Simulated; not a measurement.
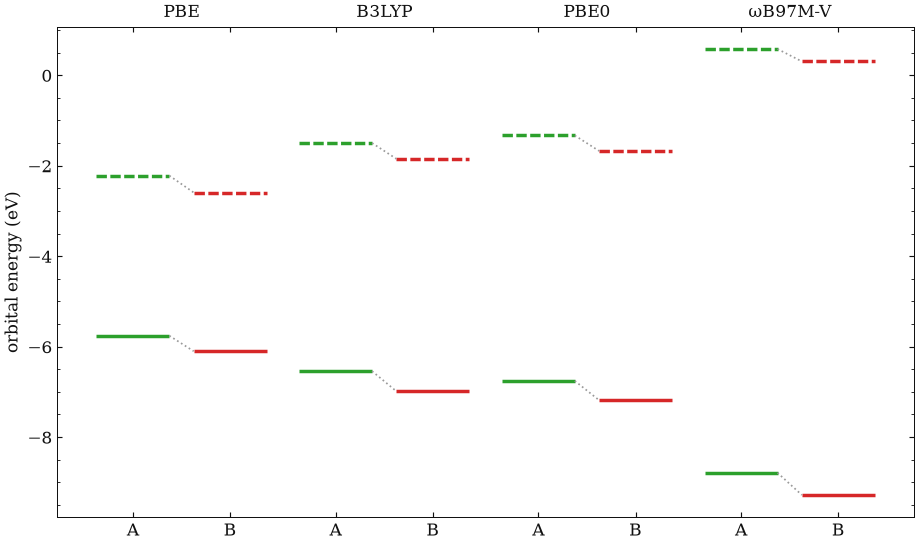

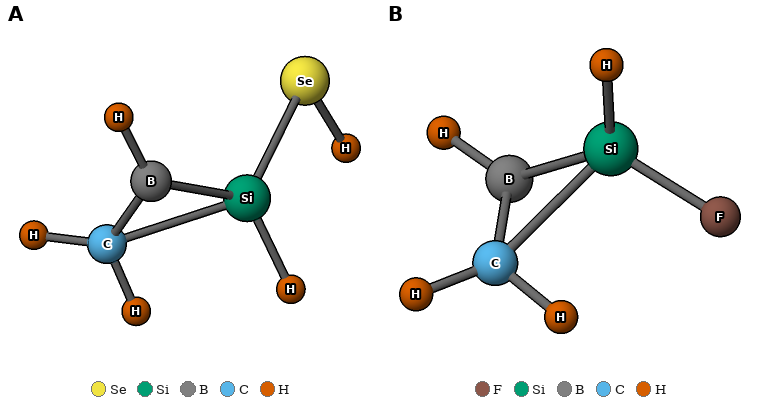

One change: A, CH₅BSeSi (SMILES [SeH][Si@H]1BC1), becomes B, CH₄BFSi (SMILES F[Si@H]1BC1). SeH on Si is replaced by F. HOMO (solid) and LUMO (dashed) computed in def2-TZVPP at PBE0-D4/def2-TZVP geometries, both minima by their frequencies, gas phase. Empty levels above zero depend strongly on the basis.

What does the change do to HOMO and LUMO?

PBE: the HOMO falls by 0.34 eV, the LUMO falls by 0.37 eV, and the separation goes from 3.54 to 3.51 eV. B3LYP: the HOMO falls by 0.45 eV, the LUMO falls by 0.35 eV, and the separation goes from 5.04 to 5.14 eV. PBE0: the HOMO falls by 0.43 eV, the LUMO falls by 0.34 eV, and the separation goes from 5.42 to 5.51 eV. ωB97M-V: the HOMO falls by 0.49 eV, the LUMO falls by 0.27 eV, and the separation goes from 9.37 to 9.58 eV.

Do the functionals agree on the effect?

They agree on the direction for both levels; the HOMO shift lies between −0.49 and −0.34 eV and the LUMO shift between −0.37 and −0.27 eV, while the separations themselves differ by up to 6.1 eV between functionals.
